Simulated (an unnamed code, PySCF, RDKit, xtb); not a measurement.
**Isomers of C3H8ClNSi2, a sample narrowed down**

A sample of isomers of C3H8ClNSi2 is drawn. Aim: find which of them has the lowest free energy at 298.15 K, then its properties. The sample is small against all isomers, and the most stable one of this formula need not be in it.

The funnel: GFN2-xTB relaxations, single points with a density functional, relaxations at PBE0-D3(BJ)/def2-SVP, harmonic vibrations (at GFN2-xTB), and a last energy at a higher level. All values are calculated.

**1. Possible bonding patterns**

Isomers were taken from a list of plausible structures; this is a sample, not all of them. That gives 8 candidates.

| label | SMILES | spin |
| --- | --- | --- |
| c147 | CC1=C[Si@@H](Cl)[Si@@H]1N | singlet |
| c169 | C=N[Si@H](Cl)[SiH]1CC1 | singlet |
| c208 | [SiH3]N([SiH2]Cl)C1=CC1 | singlet |
| c500 | N#CC[SiH2][SiH2]CCl | singlet |
| c600 | CN[SiH2]C#C[SiH2]Cl | singlet |
| c711 | N#C[SiH2]C[C@H]([SiH3])Cl | singlet |
| c794 | C[Si@H](Cl)[SiH2]CC#N | singlet |
| c867 | C=C(C=N)[SiH2][SiH2]Cl | singlet |

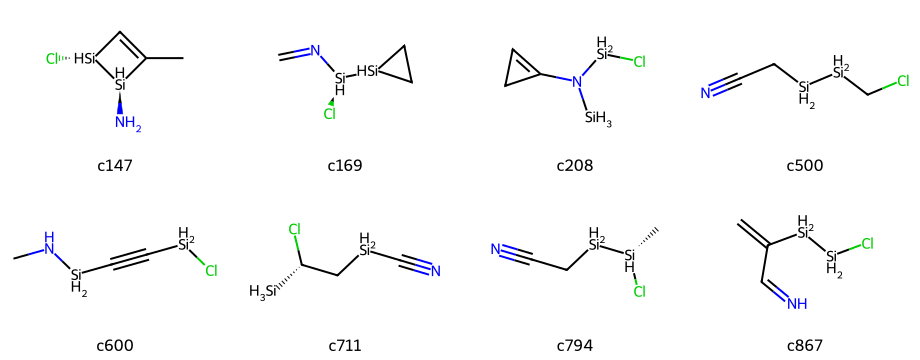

Structural formulas of the candidates.

Candidates are built by distance geometry, with a force field where one applies, in up to four conformers (letters a to d).

**2. Search with GFN2-xTB**

All 28 starts are relaxed the same way. One of them, c794c (taken from a list of plausible isomers, embedded by distance geometry and MMFF94), in full:

The input, start.xyz:

```xyz
15
c794c
C      0.639096     0.002333     3.054473
C     -1.636630     0.584938    -0.431444
C     -0.445863     1.476405    -0.361413
Cl    -1.518660    -2.215289     3.838332
N      0.477313     2.203566    -0.232677
Si    -1.125879    -0.565089     2.726618
Si    -1.389199    -1.015079     0.477707
H      0.824427     0.972784     2.565012
H      0.786688     0.187280     4.133912
H      1.336867    -0.738539     2.771790
H     -2.131714     0.429800     3.129003
H     -2.601489    -1.820841     0.287162
H     -0.253847    -1.819912    -0.041551
H     -2.520350     1.088237    -0.086646
H     -1.798728     0.352046    -1.481996
```

The run is started by

```bash
$ xtb start.xyz --gfn 2 --opt
```

The log of the run (excerpt; [...] marks lines left out):

```text
* xtb version 6.7.1
[...]
          :  # basis functions                  54          :
[...]
          :  # electrons                        40          :
[...]
          :  Hamiltonian                  GFN2-xTB          :
[...]
          :  net charge                          0          :
          :  unpaired electrons                  0          :
[...]
   *** convergence criteria satisfied after 15 iterations ***
[...]
   *** GEOMETRY OPTIMIZATION CONVERGED AFTER 13 ITERATIONS ***
[...]
   *** convergence criteria satisfied after 3 iterations ***
[...]
         ::                     SUMMARY                     ::
         :::::::::::::::::::::::::::::::::::::::::::::::::::::
         :: total energy             -21.425652356559 Eh    ::
         :: gradient norm              0.000926954416 Eh/a0 ::
         :: HOMO-LUMO gap              4.293124590043 eV    ::
         ::.................................................::
         :: SCC energy               -21.699914678456 Eh    ::
         :: -> isotropic ES            0.042161399046 Eh    ::
         :: -> anisotropic ES          0.000902816991 Eh    ::
         :: -> anisotropic XC          0.018920724685 Eh    ::
         :: -> dispersion             -0.012218187481 Eh    ::
         :: repulsion energy           0.274262321897 Eh    ::
         :: add. restraining           0.000000000000 Eh    ::
         :: total charge               0.000000000000 e     ::
         :::::::::::::::::::::::::::::::::::::::::::::::::::::
[...]
        20        2.0000           -0.3885352             -10.5726 (HOMO)
        21                         -0.2307658              -6.2795 (LUMO)
[...]
          | TOTAL ENERGY              -21.425652356559 Eh   |
          | GRADIENT NORM               0.000926954416 Eh/α |
          | HOMO-LUMO GAP               4.293124590043 eV   |
           -------------------------------------------------
[...]
```

**3. Distinct minima at GFN2-xTB**

28 of the 28 relaxations converged; 2 ended on a minimum already found. 26 distinct structures remain, the lowest 22 here:

| label | start | SMILES after | spin | energy (kcal/mol) |
| --- | --- | --- | --- | --- |
| c208c | drawn | [SiH3]N([SiH2]Cl)C1=CC1 | singlet | 0.0 |
| c208b | drawn | [SiH3]N([SiH2]Cl)C1=CC1 | singlet | 0.2 |
| c600b | drawn | CN[SiH2]C#C[SiH2]Cl | singlet | 12.5 |
| c600a | drawn | CN[SiH2]C#C[SiH2]Cl | singlet | 12.5 |
| c600c | drawn | CN[SiH2]C#C[SiH2]Cl | singlet | 12.6 |
| c794c | drawn | C[Si@H](Cl)[SiH2]CC#N | singlet | 14.8 |
| c794d | drawn | C[Si@H](Cl)[SiH2]CC#N | singlet | 15.3 |
| c794a | drawn | C[Si@H](Cl)[SiH2]CC#N | singlet | 15.4 |
| c794b | drawn | C[Si@H](Cl)[SiH2]CC#N | singlet | 15.8 |
| c147a | drawn | CC1=C[Si@@H](Cl)[Si@@H]1N | singlet | 16.0 |
| c867a | drawn | C=C(C=N)[SiH2][SiH2]Cl | singlet | 27.2 |
| c867b | drawn | C=C(C=N)[SiH2][SiH2]Cl | singlet | 27.3 |
| c867c | drawn | C=C(C=N)[SiH2][SiH2]Cl | singlet | 27.9 |
| c867d | drawn | C=C(C=N)[SiH2][SiH2]Cl | singlet | 33.1 |
| c169d | drawn | C=N[Si@H](Cl)[SiH]1CC1 | singlet | 33.7 |
| c169b | drawn | C=N[Si@H](Cl)[SiH]1CC1 | singlet | 33.9 |
| c169a | drawn | C=N[Si@H](Cl)[SiH]1CC1 | singlet | 34.3 |
| c169c | drawn | C=N[Si@H](Cl)[SiH]1CC1 | singlet | 34.6 |
| c711c | drawn | N#C[SiH2]C[C@H]([SiH3])Cl | singlet | 45.7 |
| c711a | drawn | N#C[SiH2]C[C@H]([SiH3])Cl | singlet | 46.7 |
| c711d | drawn | N#C[SiH2]C[C@H]([SiH3])Cl | singlet | 46.9 |
| c711b | drawn | N#C[SiH2]C[C@H]([SiH3])Cl | singlet | 46.9 |

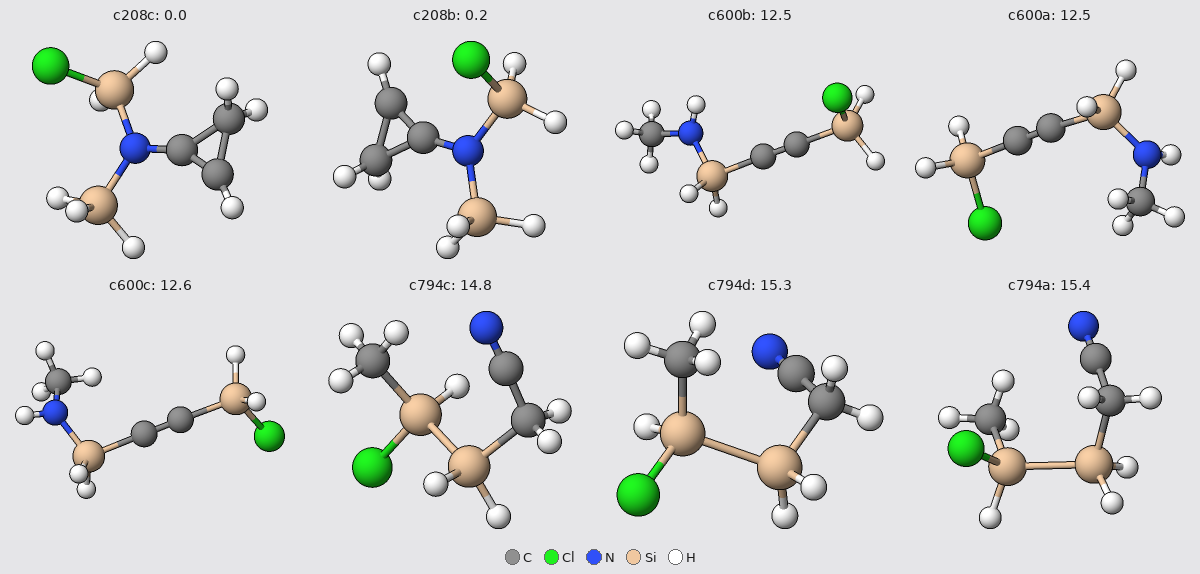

The 8 lowest minima that did not fall apart, with their GFN2-xTB energies in kcal/mol.

**4. Single points on the low minima**

A choice of the minima (the low ones first, few conformers of a pattern, up to a cap) and the lowest that fell apart get a single point at r2SCAN-D4/def2-SVP on the tight-binding geometry, and one at HF/STO-3G for comparison. The lowest singlets are also tried as triplets at the same geometry (label ending in t). Within 30 kcal/mol but not screened, among others: c600c, c794a, c794b, c867c. The first, c208c:

The input, input.yaml:

```yaml
crystal:
  periodic: [false, false, false]
  atoms:
    - {symbol: C, position_ang: [-1.126632, -0.667182, 0.388902]}
    - {symbol: C, position_ang: [-1.585806, -1.462760, 1.310981]}
    - {symbol: C, position_ang: [-1.849823, -1.868216, -0.119357]}
    - {symbol: Cl, position_ang: [1.728243, 0.728691, -2.116829]}
    - {symbol: N, position_ang: [-0.471310, 0.454432, -0.007480]}
    - {symbol: Si, position_ang: [0.166621, 1.470012, 1.279506]}
    - {symbol: Si, position_ang: [-0.238516, 0.743275, -1.712643]}
    - {symbol: H, position_ang: [1.354113, 0.825329, 1.840078]}
    - {symbol: H, position_ang: [0.487059, 2.740899, 0.637209]}
    - {symbol: H, position_ang: [-0.897724, 1.594241, 2.270649]}
    - {symbol: H, position_ang: [-0.902777, -0.328181, -2.434166]}
    - {symbol: H, position_ang: [-0.753979, 2.075631, -2.007780]}
    - {symbol: H, position_ang: [-1.726973, -1.737040, 2.324973]}
    - {symbol: H, position_ang: [-2.847560, -1.760090, -0.538953]}
    - {symbol: H, position_ang: [-1.291101, -2.689331, -0.562643]}
basis:
  gaussian: {orbitals: def2-SVP}
scf: {lower_state_search: off}
hamiltonian: {xc: {name: r2SCAN}, dispersion: d4}
output: {orbitals: {seedname: orbitals}}
```

The run is started by

```bash
$ dft run input.yaml --threads 2 --pin off --max-ram 5220MiB --events-out events.jsonl --progress --plain --runs-dir runs
```

The log of the run (excerpt; [...] marks lines left out):

```text
Warning: RAYON_NUM_THREADS=2 ignored (pool sized by the plan → 2); use --threads N
Functional definition: r2SCAN
  name "r2SCAN"
[...]
1697 factors; their error is unknown
[...]
mean field -32991.63487793 eV, -1212.4202192307 hartree, gradient 9.1e-6 eV, S^2 0.000000; 0 other end points of the search recorded, 0 dependent functions left out
reference -32991.63489003 eV, -1212.4202196754 hartree; 39, 39 occupied and 111, 111 virtual orbitals, 1697 factors
Total energy: -32991.75805868 eV, -1212.4247460396 hartree
Checks for a lower state left out: stability, starts, cluster_reference, orbital_swaps, neighbouring_geometries, increment
```

Run time: 3.9 s. Hardware: 2 threads of Intel Xeon at 2.70GHz, shared host; peak memory 0.21 GiB.

Relative energies in kcal/mol, each column from its lowest structure that stays in one piece:

| label | SMILES | spin | GFN2-xTB | HF/STO-3G | r2SCAN-D4/def2-SVP |
| --- | --- | --- | --- | --- | --- |
| c147a | CC1=C[Si@@H](Cl)[Si@@H]1N | singlet | 16.0 | 28.4 | 0.0 |
| c794c | C[Si@H](Cl)[SiH2]CC#N | singlet | 14.8 | 0.0 | 2.7 |
| c794d | C[Si@H](Cl)[SiH2]CC#N | singlet | 15.3 | 0.1 | 3.7 |
| c600a | CN[SiH2]C#C[SiH2]Cl | singlet | 12.5 | 38.4 | 24.8 |
| c867b | C=C(C=N)[SiH2][SiH2]Cl | singlet | 27.3 | 56.8 | 26.0 |
| c600b | CN[SiH2]C#C[SiH2]Cl | singlet | 12.5 | 40.0 | 26.4 |
| c867a | C=C(C=N)[SiH2][SiH2]Cl | singlet | 27.2 | 58.5 | 27.5 |
| c208c | [SiH3]N([SiH2]Cl)C1=CC1 | singlet | 0.0 | 63.4 | 36.2 |
| c208b | [SiH3]N([SiH2]Cl)C1=CC1 | singlet | 0.2 | 64.0 | 36.9 |
| c147at | CC1=C[Si@@H](Cl)[Si@@H]1N | triplet | – | – | 96.5 |
| c794ct | C[Si@H](Cl)[SiH2]CC#N | triplet | – | – | 129.5 |

Measured from c147a, GFN2-xTB misplaces c208b by 53 kcal/mol against r2SCAN-D4/def2-SVP, so minima dropped on its energies alone could hide the lowest isomer.

**5. Relaxing the best candidates**

3 candidates are relaxed at PBE0-D3(BJ)/def2-SVP (chosen among the lowest in one piece, one conformer a pattern). The first, c147a:

The input, input.yaml:

```yaml
crystal:
  periodic: [false, false, false]
  atoms:
    - {symbol: C, position_ang: [-1.799085, 0.832681, 0.945729]}
    - {symbol: C, position_ang: [-1.111401, -0.310724, 0.284010]}
    - {symbol: C, position_ang: [-0.548953, -0.292543, -0.936817]}
    - {symbol: Cl, position_ang: [2.154930, -2.117269, -1.424998]}
    - {symbol: N, position_ang: [-2.154076, -3.188113, 1.093802]}
    - {symbol: Si, position_ang: [0.127725, -2.045483, -1.207621]}
    - {symbol: Si, position_ang: [-0.819988, -2.106931, 0.916218]}
    - {symbol: H, position_ang: [-2.826538, 0.560007, 1.188841]}
    - {symbol: H, position_ang: [-1.297011, 1.080160, 1.880846]}
    - {symbol: H, position_ang: [-1.811437, 1.716147, 0.308422]}
    - {symbol: H, position_ang: [-0.531069, 0.581073, -1.574473]}
    - {symbol: H, position_ang: [-0.377212, -2.691189, -2.426326]}
    - {symbol: H, position_ang: [-0.169909, -2.159121, 2.229972]}
    - {symbol: H, position_ang: [-2.777304, -3.329981, 0.315429]}
    - {symbol: H, position_ang: [-2.675118, -3.202682, 1.955233]}
basis:
  gaussian: {orbitals: def2-SVP}
hamiltonian: {xc: pbe0, dispersion: d3bj}
relax: {f_tol: 0.006}
magnetization: {spin_polarized: false, initial_magnetization: 0}
scf: {lower_state_search: off}
```

The run is started by

```bash
$ dft run input.yaml --threads 2 --pin off --max-ram 5220MiB --events-out events.jsonl --progress --plain --runs-dir runs
```

The log of the run:

```text
Warning: RAYON_NUM_THREADS=2 ignored (pool sized by the plan → 2); use --threads N
The last accepted step is kept in runs//last_step.txt (removed where the run ends without a failure and the disk answers)
Functional definition: PBE0
  name "PBE0"
  parameter a = 0.25
  parameter kappa = 0.804
  parameter beta = 0.06672455060314922
  exchange = (1 - a)*pbe_x(kappa = kappa, mu = beta*pi^2/3) + a*exact_x
  correlation = pbe_c(beta = beta)
these checks for a lower state are left out or cut short: stability, starts, cluster_reference, orbital_swaps, neighbouring_geometries, increment
1614 factors; integrals over basis functions are off by at most 3.0e-4 eV
mean field evaluation 1: about -32971.5179 eV, gradient 6.7e1 eV
mean field evaluation 2: about -32962.5373 eV, gradient 8.8e1 eV
mean field evaluation 4: about -32981.9004 eV, gradient 4.1e0 eV
mean field evaluation 8: about -32981.9614 eV, gradient 3.8e-1 eV
mean field evaluation 16: about -32981.9618 eV, gradient 4.1e-5 eV
mean field -32981.96178090 eV, -1212.0647394713 hartree, gradient 3.5e-6 eV, S^2 0.000000; 0 other end points of the search recorded, 0 dependent functions left out
the calculation of the forces begins
reference -32981.96181330 eV, -1212.0647406620 hartree; 39, 39 occupied and 111, 111 virtual orbitals, 1614 factors
relax step   1: F+E_penalty+E_count = -32982.37129056 eV  Δ(F+E_penalty+E_count) = +0.000e0 eV  max|allowed force component| = 9.964e-1 eV/Å  Δτ_max = 0.0000 Å  (17 SCF iters, accepted)
these checks for a lower state are left out or cut short: stability, starts, cluster_reference, orbital_swaps, neighbouring_geometries, increment
1614 factors; integrals over basis functions are off by at most 3.2e-4 eV
mean field -32982.07583058 eV, -1212.0689307199 hartree, gradient 2.4e-6 eV, S^2 0.000000; 0 other end points of the search recorded, 0 dependent functions left out
the calculation of the forces begins
reference -32982.07586322 eV, -1212.0689319192 hartree; 39, 39 occupied and 111, 111 virtual orbitals, 1614 factors
relax step   2: F+E_penalty+E_count = -32982.48044627 eV  Δ(F+E_penalty+E_count) = -1.092e-1 eV  max|allowed force component| = 2.941e-1 eV/Å  Δτ_max = 0.1576 Å  (19 SCF iters, accepted)
these checks for a lower state are left out or cut short: stability, starts, cluster_reference, orbital_swaps, neighbouring_geometries, increment
1614 factors; integrals over basis functions are off by at most 3.3e-4 eV
mean field evaluation 32: about -32982.0972 eV, gradient 1.0e-4 eV
mean field -32982.09721818 eV, -1212.0697166995 hartree, gradient 1.3e-6 eV, S^2 0.000000; 0 other end points of the search recorded, 0 dependent functions left out
the calculation of the forces begins
reference -32982.09725080 eV, -1212.0697178985 hartree; 39, 39 occupied and 111, 111 virtual orbitals, 1614 factors
relax step   3: F+E_penalty+E_count = -32982.50251169 eV  Δ(F+E_penalty+E_count) = -2.207e-2 eV  max|allowed force component| = 2.268e-1 eV/Å  Δτ_max = 0.1103 Å  (20 SCF iters, accepted)
[... from here on, the SCF cycles and remarks between the steps are left out ...]
relax step   4: F+E_penalty+E_count = -32982.50843350 eV  Δ(F+E_penalty+E_count) = -5.922e-3 eV  max|allowed force component| = 1.097e-1 eV/Å  Δτ_max = 0.0320 Å  (20 SCF iters, accepted)
relax step   5: F+E_penalty+E_count = -32982.51388499 eV  Δ(F+E_penalty+E_count) = -5.451e-3 eV  max|allowed force component| = 1.078e-1 eV/Å  Δτ_max = 0.0360 Å  (20 SCF iters, accepted)
relax step   6: F+E_penalty+E_count = -32982.52059735 eV  Δ(F+E_penalty+E_count) = -6.712e-3 eV  max|allowed force component| = 2.828e-1 eV/Å  Δτ_max = 0.0942 Å  (19 SCF iters, accepted)
relax step   7: F+E_penalty+E_count = -32982.44873184 eV  Δ(F+E_penalty+E_count) = +7.187e-2 eV  max|allowed force component| = 1.563e0 eV/Å  Δτ_max = 0.2000 Å  (19 SCF iters, rejected (line search))
relax step   8: F+E_penalty+E_count = -32982.52367615 eV  Δ(F+E_penalty+E_count) = -3.079e-3 eV  max|allowed force component| = 4.804e-1 eV/Å  Δτ_max = 0.0966 Å  (19 SCF iters, accepted)
relax step   9: F+E_penalty+E_count = -32982.52721583 eV  Δ(F+E_penalty+E_count) = -3.540e-3 eV  max|allowed force component| = 2.491e-1 eV/Å  Δτ_max = 0.0430 Å  (20 SCF iters, accepted)
relax step  10: F+E_penalty+E_count = -32982.47616770 eV  Δ(F+E_penalty+E_count) = +5.105e-2 eV  max|allowed force component| = 1.501e0 eV/Å  Δτ_max = 0.1452 Å  (19 SCF iters, rejected (line search))
relax step  11: F+E_penalty+E_count = -32982.53053387 eV  Δ(F+E_penalty+E_count) = -3.318e-3 eV  max|allowed force component| = 1.346e-1 eV/Å  Δτ_max = 0.0726 Å  (19 SCF iters, accepted)
relax step  12: F+E_penalty+E_count = -32982.53446801 eV  Δ(F+E_penalty+E_count) = -3.934e-3 eV  max|allowed force component| = 5.480e-2 eV/Å  Δτ_max = 0.0750 Å  (19 SCF iters, accepted)
relax step  13: F+E_penalty+E_count = -32982.53569108 eV  Δ(F+E_penalty+E_count) = -1.223e-3 eV  max|allowed force component| = 6.953e-2 eV/Å  Δτ_max = 0.0990 Å  (20 SCF iters, accepted)
relax step  14: F+E_penalty+E_count = -32982.53397247 eV  Δ(F+E_penalty+E_count) = +1.719e-3 eV  max|allowed force component| = 2.194e-1 eV/Å  Δτ_max = 0.0345 Å  (20 SCF iters, rejected (line search))
relax step  15: F+E_penalty+E_count = -32982.53684357 eV  Δ(F+E_penalty+E_count) = -1.152e-3 eV  max|allowed force component| = 9.343e-2 eV/Å  Δτ_max = 0.0172 Å  (20 SCF iters, accepted)
relax step  16: F+E_penalty+E_count = -32982.53689417 eV  Δ(F+E_penalty+E_count) = -5.059e-5 eV  max|allowed force component| = 7.245e-2 eV/Å  Δτ_max = 0.0278 Å  (20 SCF iters, accepted)
relax step  17: F+E_penalty+E_count = -32982.53728751 eV  Δ(F+E_penalty+E_count) = -3.933e-4 eV  max|allowed force component| = 5.542e-2 eV/Å  Δτ_max = 0.0185 Å  (20 SCF iters, accepted)
relax step  18: F+E_penalty+E_count = -32982.53742096 eV  Δ(F+E_penalty+E_count) = -1.335e-4 eV  max|allowed force component| = 2.148e-2 eV/Å  Δτ_max = 0.0099 Å  (15 SCF iters, accepted)
relax step  19: F+E_penalty+E_count = -32982.53746314 eV  Δ(F+E_penalty+E_count) = -4.217e-5 eV  max|allowed force component| = 7.431e-3 eV/Å  Δτ_max = 0.0087 Å  (14 SCF iters, accepted)
relax step  20: F+E_penalty+E_count = -32982.53748016 eV  Δ(F+E_penalty+E_count) = -1.702e-5 eV  max|allowed force component| = 7.255e-3 eV/Å  Δτ_max = 0.0065 Å  (14 SCF iters, accepted)
relax step  21: F+E_penalty+E_count = -32982.53748762 eV  Δ(F+E_penalty+E_count) = -7.465e-6 eV  max|allowed force component| = 8.209e-3 eV/Å  Δτ_max = 0.0045 Å  (14 SCF iters, accepted)
these checks for a lower state are left out or cut short: stability, starts, cluster_reference, orbital_swaps, neighbouring_geometries, increment
1614 factors; integrals over basis functions are off by at most 5.0e-4 eV
mean field evaluation 160: about -32982.1336 eV, gradient 4.8e-5 eV
mean field -32982.13358193 eV, -1212.0710530428 hartree, gradient 1.5e-6 eV, S^2 0.000000; 0 other end points of the search recorded, 0 dependent functions left out
the calculation of the forces begins
reference -32982.13361452 eV, -1212.0710542405 hartree; 39, 39 occupied and 111, 111 virtual orbitals, 1614 factors
relax step  22: F+E_penalty+E_count = -32982.53749391 eV  Δ(F+E_penalty+E_count) = -6.288e-6 eV  max|allowed force component| = 1.543e-3 eV/Å  Δτ_max = 0.0024 Å  (13 SCF iters, accepted)
Total energy: -32982.53752650 eV, -1212.0858977321 hartree
Atom 0 at    -1.898786     0.811353     0.862699 Å, force    -0.000041    -0.000318    -0.000100 eV/Å
Atom 1 at    -1.122414    -0.301444     0.241955 Å, force     0.000637     0.001426    -0.000061 eV/Å
Atom 2 at    -0.372444    -0.232271    -0.891900 Å, force    -0.000967     0.000300     0.000097 eV/Å
Atom 3 at     2.217241    -2.299266    -1.448306 Å, force    -0.000578     0.000322    -0.000234 eV/Å
Atom 4 at    -2.329512    -2.961880     1.268118 Å, force     0.001493    -0.001406     0.000479 eV/Å
Atom 5 at     0.163250    -1.993002    -1.229906 Å, force     0.000891    -0.000766    -0.000657 eV/Å
Atom 6 at    -0.901017    -2.087507     0.852873 Å, force     0.000575    -0.000262     0.001543 eV/Å
Atom 7 at    -2.953374     0.517900     0.992014 Å, force     0.000080    -0.000157     0.000105 eV/Å
Atom 8 at    -1.516852     1.029684     1.874118 Å, force    -0.000001    -0.000206    -0.000108 eV/Å
Atom 9 at    -1.861611     1.736329     0.266824 Å, force    -0.000002     0.000069    -0.000110 eV/Å
Atom 10 at    -0.214205     0.703099    -1.446307 Å, force     0.000397     0.000147    -0.000205 eV/Å
Atom 11 at    -0.453163    -2.591717    -2.453628 Å, force     0.000043    -0.000067     0.000416 eV/Å
Atom 12 at    -0.011210    -2.190715     2.050126 Å, force    -0.001374    -0.000007    -0.000734 eV/Å
Atom 13 at    -3.038087    -3.185512     0.579719 Å, force    -0.000161     0.000324     0.000606 eV/Å
Atom 14 at    -2.324263    -3.629018     2.029868 Å, force    -0.000992     0.000601    -0.001037 eV/Å
Dipole moment:    -0.651292    -0.025304     0.265001 e Å
Checks for a lower state left out: stability, starts, cluster_reference, orbital_swaps, neighbouring_geometries, increment
```

It took 2.2 min on 2 threads of Intel Xeon at 2.70GHz, shared host; peak memory 0.42 GiB.

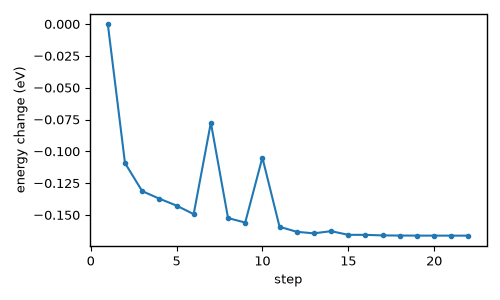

Energy along the run, all evaluated steps.

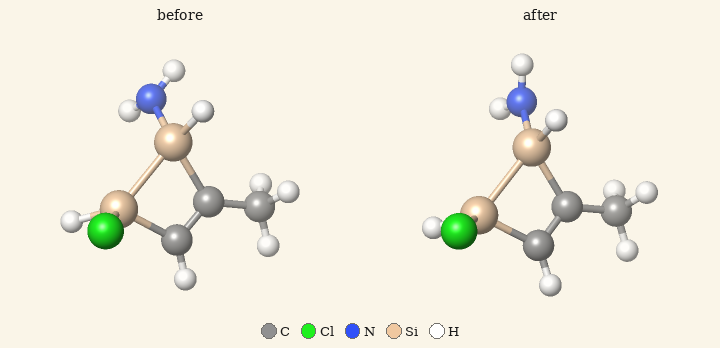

Before and after, at one scale.

After the run. Bond lengths: C1–C2 1.492 Å, C2–C3 1.361 Å, C3–Si6 1.871 Å, Cl4–Si6 2.088 Å, C2–Si7 1.901 Å, N5–Si7 1.726 Å, Si6–Si7 2.341 Å, C1–H8 1.102 Å, C1–H9 1.103 Å, C1–H10 1.101 Å, C3–H11 1.099 Å, Si6–H12 1.495 Å, Si7–H13 1.495 Å, N5–H14 1.013 Å, N5–H15 1.013 Å. Some angles: C1–C2–C3 126.5°, C1–C2–Si7 128.9°, C3–C2–Si7 104.6°, C2–C3–Si6 105.1°, C3–Si6–Cl4 116.0°, C3–Si6–Si7 75.4°, Cl4–Si6–Si7 122.3°, C2–Si7–N5 117.2°, C2–Si7–Si6 74.3°, N5–Si7–Si6 127.7°.

**6. After refinement**

| label | spin | r2SCAN-D4/def2-SVP (kcal/mol) | PBE0-D3(BJ)/def2-SVP, relaxed (kcal/mol) | time |
| --- | --- | --- | --- | --- |
| c147a | singlet | 0.0 | 0.0 | 2.2 min |
| c794c | singlet | 2.7 | 4.5 | 90 s |
| c600a | singlet | 24.8 | 30.9 | 51 s |

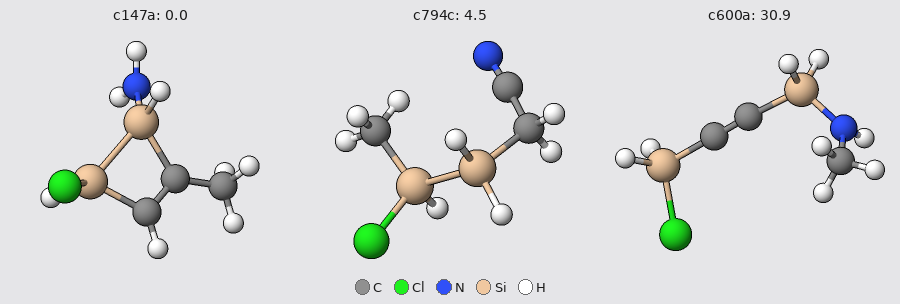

The relaxed structures, with energies at PBE0-D3(BJ)/def2-SVP in kcal/mol.

(Part 1 of 3 ends here.)
